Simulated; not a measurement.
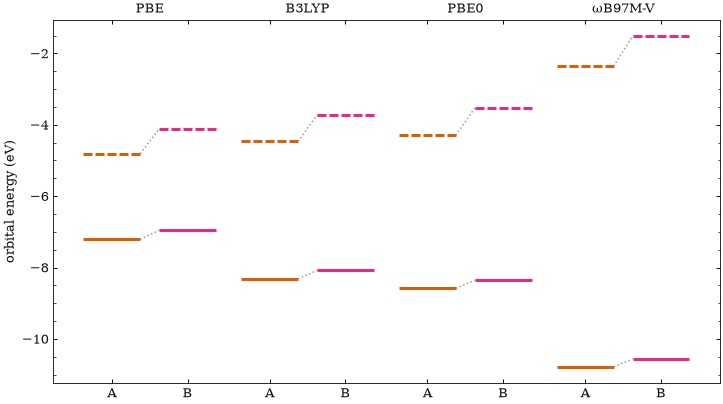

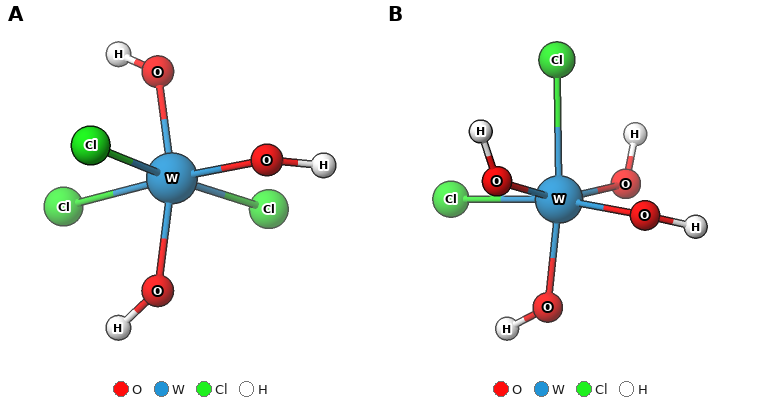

One change: A, WH₃O₃Cl₃ (SMILES [OH][W]([OH])([OH])([Cl])([Cl])[Cl]), becomes B, WH₄O₄Cl₂ (SMILES [OH][W]([OH])([OH])([OH])([Cl])[Cl]). Cl on W is replaced by OH. HOMO (solid) and LUMO (dashed) computed in def2-TZVPP at PBE0-D4/def2-TZVP geometries, both minima by their frequencies, gas phase.

Q: What does the change do to HOMO and LUMO?

A: PBE: the HOMO rises by 0.25 eV, the LUMO rises by 0.70 eV, and the separation goes from 2.40 to 2.84 eV. B3LYP: the HOMO rises by 0.23 eV, the LUMO rises by 0.73 eV, and the separation goes from 3.85 to 4.35 eV. PBE0: the HOMO rises by 0.24 eV, the LUMO rises by 0.76 eV, and the separation goes from 4.29 to 4.82 eV. ωB97M-V: the HOMO rises by 0.22 eV, the LUMO rises by 0.83 eV, and the separation goes from 8.43 to 9.05 eV.

Q: Do the functionals agree on the effect?

A: They agree on the direction for both levels; the HOMO shift lies between 0.22 and 0.25 eV and the LUMO shift between 0.70 and 0.83 eV, while the separations themselves differ by up to 6.2 eV between functionals.

Note: core potentials past krypton; spin-orbit coupling is left out, and with W it can shift these values.
